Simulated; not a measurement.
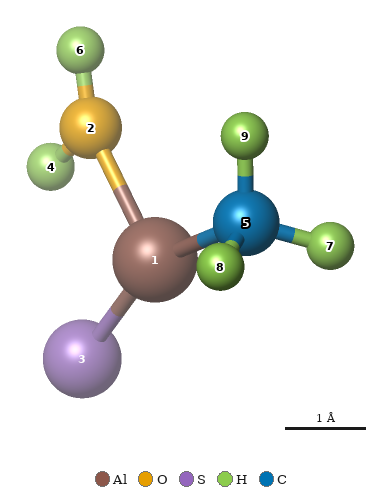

Figure 1. The structure as given in the input (ball-and-stick view, seen at a tilt; atoms are numbered from 1 in the order of the input). Sticks mark near contacts. Bond lengths as drawn: Al–C 1.96 Å, Al–O 1.97 Å, Al–S 2.07 Å, C–H 1.11 Å and H–O 0.98 to 1.01 Å.

**Molecular dynamics, with input and output: CH$_{5}$AlOS (part 1 of 4)**

System: CH$_{5}$AlOS.
Method: RKS PBE-D4/def2-SVP.

It belongs to a series of runs on one base structure; here: dynamics from the highest image of the converged band. Figures and captions count atoms from 1; the log counts them from 0 in places.

### Input file
```yaml
crystal:
  periodic: [false, false, false]
  atoms:
    - { symbol: Al, position_ang: [-0.553031, 0.217603, -0.502488] }
    - { symbol: O, position_ang: [-0.557883, -1.560935, 0.35416] }
    - { symbol: S, position_ang: [-2.284824, -0.116584, -1.577596] }
    - { symbol: H, position_ang: [-1.402215, -1.848516, -0.109228] }
    - { symbol: C, position_ang: [1.005545, 1.220571, 0.128898] }
    - { symbol: H, position_ang: [-0.169241, -2.22575, 0.954961] }
    - { symbol: H, position_ang: [0.685142, 2.141415, 0.658936] }
    - { symbol: H, position_ang: [1.634125, 1.540373, -0.727756] }
    - { symbol: H, position_ang: [1.64238, 0.631724, 0.820214] }
basis:
  gaussian: { orbitals: def2-SVP }
hamiltonian:
  xc: pbe
  dispersion: d4
md:
  timestep: 0.5
  n_steps: 200
  ensemble: nve
  temperature: 300.0
  initial_velocities: maxwell_boltzmann
  seed: 10840
```

Launched with:
```bash
dft run input.yaml --threads 2 --pin off --max-ram 3072MiB --backend cpu --events-out ev --progress --plain --runs-dir out
```

### The program's output
```
Engine: dft, x86_64-unknown-linux-gnu
Functional definition: PBE
  parameter kappa = 0.804
  parameter beta = 0.06672455060314922
  exchange = pbe_x(kappa = kappa, mu = beta*pi^2/3)
  correlation = pbe_c(beta = beta)
989 factors; their error is unknown
mean field evaluation 1: about -20567.3800 eV, gradient 7.2e1 eV
mean field evaluation 2: about -20546.6622 eV, gradient 1.1e2 eV
mean field evaluation 4: about -20578.9429 eV, gradient 1.3e1 eV
mean field evaluation 8: about -20579.5333 eV, gradient 4.9e-2 eV
mean field evaluation 16: about -20579.4787 eV, gradient 7.5e-5 eV
mean field -20579.47870213 eV, -756.2818930314 hartree, gradient 7.5e-5 eV, S^2 0.000000; 0 other end points of the search recorded, 0 dependent functions left out
the calculation of the forces begins
reference -20579.47873825 eV, -756.2818943591 hartree; 24, 24 occupied and 65, 65 virtual orbitals, 989 factors
md step     0: t =     0.00 fs  T =   300.0 K  F+E_penalty+E_count = -20579.64025356 eV  E_kin = 0.271446 eV  conserved = -20579.36880756 eV  (26 SCF iters)
these checks for a lower state are left out or cut short: starts, cluster_reference, orbital_swaps, neighbouring_geometries, increment
989 factors; their error is unknown
mean field -20579.47514486 eV, -756.2817623044 hartree, gradient 1.9e-5 eV, S^2 0.000000; 0 other end points of the search recorded, 0 dependent functions left out
the calculation of the forces begins
reference -20579.47518102 eV, -756.2817636333 hartree; 24, 24 occupied and 65, 65 virtual orbitals, 989 factors
md step     1: t =     0.50 fs  T =   296.2 K  F+E_penalty+E_count = -20579.63676099 eV  E_kin = 0.268009 eV  conserved = -20579.36875187 eV  (31 SCF iters)
[... from here on the SCF iterations and repeated set-up lines of each step are left out, up to the last step ...]
md step     2: t =     1.00 fs  T =   285.7 K  F+E_penalty+E_count = -20579.62715935 eV  E_kin = 0.258551 eV  conserved = -20579.36860854 eV  (29 SCF iters)
md step     3: t =     1.50 fs  T =   271.1 K  F+E_penalty+E_count = -20579.61370561 eV  E_kin = 0.245270 eV  conserved = -20579.36843594 eV  (30 SCF iters)
md step     4: t =     2.00 fs  T =   255.1 K  F+E_penalty+E_count = -20579.59913932 eV  E_kin = 0.230850 eV  conserved = -20579.36828958 eV  (29 SCF iters)
md step     5: t =     2.50 fs  T =   240.5 K  F+E_penalty+E_count = -20579.58579664 eV  E_kin = 0.217588 eV  conserved = -20579.36820816 eV  (30 SCF iters)
md step     6: t =     3.00 fs  T =   228.5 K  F+E_penalty+E_count = -20579.57498631 eV  E_kin = 0.206779 eV  conserved = -20579.36820705 eV  (30 SCF iters)
md step     7: t =     3.50 fs  T =   219.3 K  F+E_penalty+E_count = -20579.56673838 eV  E_kin = 0.198461 eV  conserved = -20579.36827720 eV  (30 SCF iters)
md step     8: t =     4.00 fs  T =   211.7 K  F+E_penalty+E_count = -20579.55995639 eV  E_kin = 0.191571 eV  conserved = -20579.36838513 eV  (30 SCF iters)
md step     9: t =     4.50 fs  T =   203.9 K  F+E_penalty+E_count = -20579.55295666 eV  E_kin = 0.184477 eV  conserved = -20579.36847960 eV  (29 SCF iters)
md step    10: t =     5.00 fs  T =   194.3 K  F+E_penalty+E_count = -20579.54428380 eV  E_kin = 0.175777 eV  conserved = -20579.36850648 eV  (29 SCF iters)
md step    11: t =     5.50 fs  T =   182.5 K  F+E_penalty+E_count = -20579.53354633 eV  E_kin = 0.165112 eV  conserved = -20579.36843478 eV  (30 SCF iters)
md step    12: t =     6.00 fs  T =   169.7 K  F+E_penalty+E_count = -20579.52186672 eV  E_kin = 0.153583 eV  conserved = -20579.36828349 eV  (30 SCF iters)
md step    13: t =     6.50 fs  T =   158.5 K  F+E_penalty+E_count = -20579.51156832 eV  E_kin = 0.143445 eV  conserved = -20579.36812317 eV  (30 SCF iters)
md step    14: t =     7.00 fs  T =   151.5 K  F+E_penalty+E_count = -20579.50509461 eV  E_kin = 0.137055 eV  conserved = -20579.36803950 eV  (30 SCF iters)
md step    15: t =     7.50 fs  T =   149.9 K  F+E_penalty+E_count = -20579.50372272 eV  E_kin = 0.135646 eV  conserved = -20579.36807650 eV  (30 SCF iters)
md step    16: t =     8.00 fs  T =   153.3 K  F+E_penalty+E_count = -20579.50690382 eV  E_kin = 0.138697 eV  conserved = -20579.36820715 eV  (30 SCF iters)
md step    17: t =     8.50 fs  T =   159.5 K  F+E_penalty+E_count = -20579.51265432 eV  E_kin = 0.144296 eV  conserved = -20579.36835872 eV  (27 SCF iters)
md step    18: t =     9.00 fs  T =   166.0 K  F+E_penalty+E_count = -20579.51864410 eV  E_kin = 0.150180 eV  conserved = -20579.36846421 eV  (30 SCF iters)
md step    19: t =     9.50 fs  T =   171.0 K  F+E_penalty+E_count = -20579.52322334 eV  E_kin = 0.154727 eV  conserved = -20579.36849648 eV  (30 SCF iters)
md step    20: t =    10.00 fs  T =   174.0 K  F+E_penalty+E_count = -20579.52586568 eV  E_kin = 0.157398 eV  conserved = -20579.36846764 eV  (30 SCF iters)
md step    21: t =    10.50 fs  T =   175.3 K  F+E_penalty+E_count = -20579.52700678 eV  E_kin = 0.158597 eV  conserved = -20579.36840942 eV  (30 SCF iters)
md step    22: t =    11.00 fs  T =   176.0 K  F+E_penalty+E_count = -20579.52755814 eV  E_kin = 0.159204 eV  conserved = -20579.36835459 eV  (30 SCF iters)
md step    23: t =    11.50 fs  T =   176.9 K  F+E_penalty+E_count = -20579.52838203 eV  E_kin = 0.160054 eV  conserved = -20579.36832797 eV  (30 SCF iters)
md step    24: t =    12.00 fs  T =   178.5 K  F+E_penalty+E_count = -20579.52988947 eV  E_kin = 0.161547 eV  conserved = -20579.36834226 eV  (30 SCF iters)
md step    25: t =    12.50 fs  T =   180.6 K  F+E_penalty+E_count = -20579.53183352 eV  E_kin = 0.163437 eV  conserved = -20579.36839625 eV  (30 SCF iters)
md step    26: t =    13.00 fs  T =   182.2 K  F+E_penalty+E_count = -20579.53333715 eV  E_kin = 0.164865 eV  conserved = -20579.36847237 eV  (30 SCF iters)
md step    27: t =    13.50 fs  T =   182.0 K  F+E_penalty+E_count = -20579.53318685 eV  E_kin = 0.164650 eV  conserved = -20579.36853677 eV  (30 SCF iters)
md step    28: t =    14.00 fs  T =   178.8 K  F+E_penalty+E_count = -20579.53036923 eV  E_kin = 0.161820 eV  conserved = -20579.36854931 eV  (30 SCF iters)
md step    29: t =    14.50 fs  T =   172.6 K  F+E_penalty+E_count = -20579.52469123 eV  E_kin = 0.156208 eV  conserved = -20579.36848313 eV  (30 SCF iters)
md step    30: t =    15.00 fs  T =   164.5 K  F+E_penalty+E_count = -20579.51717015 eV  E_kin = 0.148821 eV  conserved = -20579.36834928 eV  (30 SCF iters)
md step    31: t =    15.50 fs  T =   156.5 K  F+E_penalty+E_count = -20579.50984070 eV  E_kin = 0.141636 eV  conserved = -20579.36820424 eV  (30 SCF iters)
md step    32: t =    16.00 fs  T =   151.2 K  F+E_penalty+E_count = -20579.50489147 eV  E_kin = 0.136768 eV  conserved = -20579.36812305 eV  (30 SCF iters)
md step    33: t =    16.50 fs  T =   149.6 K  F+E_penalty+E_count = -20579.50354782 eV  E_kin = 0.135399 eV  conserved = -20579.36814837 eV  (30 SCF iters)
md step    34: t =    17.00 fs  T =   151.6 K  F+E_penalty+E_count = -20579.50545073 eV  E_kin = 0.137195 eV  conserved = -20579.36825612 eV  (30 SCF iters)
md step    35: t =    17.50 fs  T =   155.4 K  F+E_penalty+E_count = -20579.50901638 eV  E_kin = 0.140643 eV  conserved = -20579.36837291 eV  (28 SCF iters)
md step    36: t =    18.00 fs  T =   159.3 K  F+E_penalty+E_count = -20579.51252748 eV  E_kin = 0.144099 eV  conserved = -20579.36842825 eV  (30 SCF iters)
md step    37: t =    18.50 fs  T =   162.2 K  F+E_penalty+E_count = -20579.51519496 eV  E_kin = 0.146798 eV  conserved = -20579.36839663 eV  (29 SCF iters)
md step    38: t =    19.00 fs  T =   165.0 K  F+E_penalty+E_count = -20579.51755868 eV  E_kin = 0.149256 eV  conserved = -20579.36830245 eV  (30 SCF iters)
md step    39: t =    19.50 fs  T =   169.0 K  F+E_penalty+E_count = -20579.52112995 eV  E_kin = 0.152933 eV  conserved = -20579.36819672 eV  (30 SCF iters)
md step    40: t =    20.00 fs  T =   176.3 K  F+E_penalty+E_count = -20579.52760783 eV  E_kin = 0.159479 eV  conserved = -20579.36812918 eV  (30 SCF iters)
md step    41: t =    20.50 fs  T =   187.8 K  F+E_penalty+E_count = -20579.53809571 eV  E_kin = 0.169966 eV  conserved = -20579.36813012 eV  (30 SCF iters)
md step    42: t =    21.00 fs  T =   203.8 K  F+E_penalty+E_count = -20579.55260724 eV  E_kin = 0.184402 eV  conserved = -20579.36820560 eV  (30 SCF iters)
md step    43: t =    21.50 fs  T =   222.8 K  F+E_penalty+E_count = -20579.56995868 eV  E_kin = 0.201620 eV  conserved = -20579.36833894 eV  (30 SCF iters)
md step    44: t =    22.00 fs  T =   242.6 K  F+E_penalty+E_count = -20579.58802476 eV  E_kin = 0.219528 eV  conserved = -20579.36849691 eV  (30 SCF iters)
md step    45: t =    22.50 fs  T =   260.4 K  F+E_penalty+E_count = -20579.60427539 eV  E_kin = 0.235641 eV  conserved = -20579.36863479 eV  (30 SCF iters)
md step    46: t =    23.00 fs  T =   273.8 K  F+E_penalty+E_count = -20579.61649079 eV  E_kin = 0.247784 eV  conserved = -20579.36870683 eV  (30 SCF iters)
md step    47: t =    23.50 fs  T =   281.6 K  F+E_penalty+E_count = -20579.62348303 eV  E_kin = 0.254800 eV  conserved = -20579.36868292 eV  (30 SCF iters)
md step    48: t =    24.00 fs  T =   284.0 K  F+E_penalty+E_count = -20579.62555303 eV  E_kin = 0.256983 eV  conserved = -20579.36856987 eV  (30 SCF iters)
md step    49: t =    24.50 fs  T =   282.9 K  F+E_penalty+E_count = -20579.62436967 eV  E_kin = 0.255949 eV  conserved = -20579.36842113 eV  (30 SCF iters)
md step    50: t =    25.00 fs  T =   280.5 K  F+E_penalty+E_count = -20579.62214929 eV  E_kin = 0.253833 eV  conserved = -20579.36831673 eV  (30 SCF iters)
md step    51: t =    25.50 fs  T =   278.7 K  F+E_penalty+E_count = -20579.62045806 eV  E_kin = 0.252143 eV  conserved = -20579.36831501 eV  (29 SCF iters)
md step    52: t =    26.00 fs  T =   277.3 K  F+E_penalty+E_count = -20579.61934912 eV  E_kin = 0.250938 eV  conserved = -20579.36841147 eV  (30 SCF iters)
md step    53: t =    26.50 fs  T =   275.1 K  F+E_penalty+E_count = -20579.61742923 eV  E_kin = 0.248887 eV  conserved = -20579.36854202 eV  (30 SCF iters)
md step    54: t =    27.00 fs  T =   269.9 K  F+E_penalty+E_count = -20579.61280798 eV  E_kin = 0.244180 eV  conserved = -20579.36862755 eV  (27 SCF iters)
md step    55: t =    27.50 fs  T =   260.4 K  F+E_penalty+E_count = -20579.60428095 eV  E_kin = 0.235660 eV  conserved = -20579.36862108 eV  (30 SCF iters)
md step    56: t =    28.00 fs  T =   247.0 K  F+E_penalty+E_count = -20579.59205157 eV  E_kin = 0.223528 eV  conserved = -20579.36852403 eV  (29 SCF iters)
md step    57: t =    28.50 fs  T =   231.4 K  F+E_penalty+E_count = -20579.57772237 eV  E_kin = 0.209349 eV  conserved = -20579.36837364 eV  (29 SCF iters)
md step    58: t =    29.00 fs  T =   216.1 K  F+E_penalty+E_count = -20579.56372291 eV  E_kin = 0.195502 eV  conserved = -20579.36822075 eV  (29 SCF iters)
md step    59: t =    29.50 fs  T =   203.8 K  F+E_penalty+E_count = -20579.55251146 eV  E_kin = 0.184400 eV  conserved = -20579.36811100 eV  (30 SCF iters)
md step    60: t =    30.00 fs  T =   196.5 K  F+E_penalty+E_count = -20579.54584320 eV  E_kin = 0.177768 eV  conserved = -20579.36807472 eV  (30 SCF iters)
md step    61: t =    30.50 fs  T =   194.7 K  F+E_penalty+E_count = -20579.54428471 eV  E_kin = 0.176164 eV  conserved = -20579.36812047 eV  (30 SCF iters)
md step    62: t =    31.00 fs  T =   197.7 K  F+E_penalty+E_count = -20579.54708142 eV  E_kin = 0.178849 eV  conserved = -20579.36823195 eV  (30 SCF iters)
md step    63: t =    31.50 fs  T =   203.4 K  F+E_penalty+E_count = -20579.55242714 eV  E_kin = 0.184058 eV  conserved = -20579.36836932 eV  (30 SCF iters)
md step    64: t =    32.00 fs  T =   209.6 K  F+E_penalty+E_count = -20579.55810639 eV  E_kin = 0.189628 eV  conserved = -20579.36847804 eV  (30 SCF iters)
md step    65: t =    32.50 fs  T =   214.2 K  F+E_penalty+E_count = -20579.56234951 eV  E_kin = 0.193839 eV  conserved = -20579.36851001 eV  (30 SCF iters)
md step    66: t =    33.00 fs  T =   216.8 K  F+E_penalty+E_count = -20579.56457137 eV  E_kin = 0.196121 eV  conserved = -20579.36845056 eV  (29 SCF iters)
md step    67: t =    33.50 fs  T =   218.0 K  F+E_penalty+E_count = -20579.56558391 eV  E_kin = 0.197247 eV  conserved = -20579.36833680 eV  (30 SCF iters)
md step    68: t =    34.00 fs  T =   219.7 K  F+E_penalty+E_count = -20579.56702803 eV  E_kin = 0.198783 eV  conserved = -20579.36824521 eV  (30 SCF iters)
md step    69: t =    34.50 fs  T =   223.2 K  F+E_penalty+E_count = -20579.57022811 eV  E_kin = 0.201983 eV  conserved = -20579.36824560 eV  (30 SCF iters)
md step    70: t =    35.00 fs  T =   228.6 K  F+E_penalty+E_count = -20579.57515602 eV  E_kin = 0.206804 eV  conserved = -20579.36835159 eV  (30 SCF iters)
md step    71: t =    35.50 fs  T =   234.0 K  F+E_penalty+E_count = -20579.58022654 eV  E_kin = 0.211716 eV  conserved = -20579.36851040 eV  (30 SCF iters)
md step    72: t =    36.00 fs  T =   237.0 K  F+E_penalty+E_count = -20579.58307195 eV  E_kin = 0.214431 eV  conserved = -20579.36864114 eV  (30 SCF iters)
md step    73: t =    36.50 fs  T =   235.5 K  F+E_penalty+E_count = -20579.58174435 eV  E_kin = 0.213058 eV  conserved = -20579.36868657 eV  (28 SCF iters)
md step    74: t =    37.00 fs  T =   228.7 K  F+E_penalty+E_count = -20579.57559140 eV  E_kin = 0.206954 eV  conserved = -20579.36863754 eV  (30 SCF iters)
md step    75: t =    37.50 fs  T =   217.6 K  F+E_penalty+E_count = -20579.56541783 eV  E_kin = 0.196893 eV  conserved = -20579.36852435 eV  (30 SCF iters)
md step    76: t =    38.00 fs  T =   204.1 K  F+E_penalty+E_count = -20579.55303386 eV  E_kin = 0.184641 eV  conserved = -20579.36839323 eV  (30 SCF iters)
md step    77: t =    38.50 fs  T =   190.4 K  F+E_penalty+E_count = -20579.54053646 eV  E_kin = 0.172250 eV  conserved = -20579.36828607 eV  (30 SCF iters)
md step    78: t =    39.00 fs  T =   178.4 K  F+E_penalty+E_count = -20579.52964011 eV  E_kin = 0.161410 eV  conserved = -20579.36823029 eV  (30 SCF iters)
md step    79: t =    39.50 fs  T =   169.1 K  F+E_penalty+E_count = -20579.52123381 eV  E_kin = 0.152998 eV  conserved = -20579.36823541 eV  (30 SCF iters)
md step    80: t =    40.00 fs  T =   162.4 K  F+E_penalty+E_count = -20579.51522739 eV  E_kin = 0.146934 eV  conserved = -20579.36829292 eV  (30 SCF iters)
md step    81: t =    40.50 fs  T =   157.3 K  F+E_penalty+E_count = -20579.51069618 eV  E_kin = 0.142319 eV  conserved = -20579.36837702 eV  (30 SCF iters)
md step    82: t =    41.00 fs  T =   152.4 K  F+E_penalty+E_count = -20579.50630712 eV  E_kin = 0.137859 eV  conserved = -20579.36844784 eV  (30 SCF iters)
md step    83: t =    41.50 fs  T =   146.4 K  F+E_penalty+E_count = -20579.50095554 eV  E_kin = 0.132492 eV  conserved = -20579.36846317 eV  (30 SCF iters)
md step    84: t =    42.00 fs  T =   139.3 K  F+E_penalty+E_count = -20579.49441955 eV  E_kin = 0.126020 eV  conserved = -20579.36839917 eV  (30 SCF iters)
md step    85: t =    42.50 fs  T =   132.0 K  F+E_penalty+E_count = -20579.48770681 eV  E_kin = 0.119434 eV  conserved = -20579.36827236 eV  (30 SCF iters)
md step    86: t =    43.00 fs  T =   126.7 K  F+E_penalty+E_count = -20579.48277454 eV  E_kin = 0.114631 eV  conserved = -20579.36814332 eV  (30 SCF iters)
md step    87: t =    43.50 fs  T =   125.5 K  F+E_penalty+E_count = -20579.48159751 eV  E_kin = 0.113512 eV  conserved = -20579.36808593 eV  (30 SCF iters)
md step    88: t =    44.00 fs  T =   129.2 K  F+E_penalty+E_count = -20579.48505224 eV  E_kin = 0.116914 eV  conserved = -20579.36813857 eV  (30 SCF iters)
md step    89: t =    44.50 fs  T =   137.1 K  F+E_penalty+E_count = -20579.49234178 eV  E_kin = 0.124066 eV  conserved = -20579.36827609 eV  (30 SCF iters)
md step    90: t =    45.00 fs  T =   146.9 K  F+E_penalty+E_count = -20579.50136549 eV  E_kin = 0.132936 eV  conserved = -20579.36842956 eV  (30 SCF iters)
md step    91: t =    45.50 fs  T =   156.1 K  F+E_penalty+E_count = -20579.50975284 eV  E_kin = 0.141219 eV  conserved = -20579.36853339 eV  (30 SCF iters)
md step    92: t =    46.00 fs  T =   162.8 K  F+E_penalty+E_count = -20579.51587011 eV  E_kin = 0.147311 eV  conserved = -20579.36855951 eV  (28 SCF iters)
md step    93: t =    46.50 fs  T =   166.6 K  F+E_penalty+E_count = -20579.51927716 eV  E_kin = 0.150757 eV  conserved = -20579.36852016 eV  (30 SCF iters)
md step    94: t =    47.00 fs  T =   168.1 K  F+E_penalty+E_count = -20579.52056531 eV  E_kin = 0.152116 eV  conserved = -20579.36844964 eV  (30 SCF iters)
md step    95: t =    47.50 fs  T =   168.5 K  F+E_penalty+E_count = -20579.52083069 eV  E_kin = 0.152445 eV  conserved = -20579.36838566 eV  (30 SCF iters)
md step    96: t =    48.00 fs  T =   168.8 K  F+E_penalty+E_count = -20579.52108131 eV  E_kin = 0.152725 eV  conserved = -20579.36835603 eV  (30 SCF iters)
md step    97: t =    48.50 fs  T =   169.5 K  F+E_penalty+E_count = -20579.52178434 eV  E_kin = 0.153410 eV  conserved = -20579.36837397 eV  (30 SCF iters)
md step    98: t =    49.00 fs  T =   170.4 K  F+E_penalty+E_count = -20579.52264956 eV  E_kin = 0.154214 eV  conserved = -20579.36843594 eV  (30 SCF iters)
md step    99: t =    49.50 fs  T =   170.4 K  F+E_penalty+E_count = -20579.52269060 eV  E_kin = 0.154170 eV  conserved = -20579.36852082 eV  (30 SCF iters)
md step   100: t =    50.00 fs  T =   168.0 K  F+E_penalty+E_count = -20579.52057046 eV  E_kin = 0.151978 eV  conserved = -20579.36859234 eV  (30 SCF iters)
md step   101: t =    50.50 fs  T =   162.0 K  F+E_penalty+E_count = -20579.51517862 eV  E_kin = 0.146569 eV  conserved = -20579.36860927 eV  (30 SCF iters)
md step   102: t =    51.00 fs  T =   152.2 K  F+E_penalty+E_count = -20579.50627018 eV  E_kin = 0.137726 eV  conserved = -20579.36854435 eV  (30 SCF iters)
md step   103: t =    51.50 fs  T =   139.8 K  F+E_penalty+E_count = -20579.49486468 eV  E_kin = 0.126457 eV  conserved = -20579.36840746 eV  (30 SCF iters)
md step   104: t =    52.00 fs  T =   126.9 K  F+E_penalty+E_count = -20579.48306940 eV  E_kin = 0.114816 eV  conserved = -20579.36825352 eV  (30 SCF iters)
md step   105: t =    52.50 fs  T =   116.1 K  F+E_penalty+E_count = -20579.47323118 eV  E_kin = 0.105073 eV  conserved = -20579.36815854 eV  (30 SCF iters)
md step   106: t =    53.00 fs  T =   109.0 K  F+E_penalty+E_count = -20579.46679618 eV  E_kin = 0.098627 eV  conserved = -20579.36816959 eV  (30 SCF iters)
```

Run time: the PBE-D4/def2-SVP dynamics run behind this (9 atoms in its input) took 2.9 min (wall time) on 2 threads of Intel Xeon Platinum 8488C (Sapphire Rapids), with a peak memory of 0.14 GiB. The host was shared with other jobs. The program was a development build.
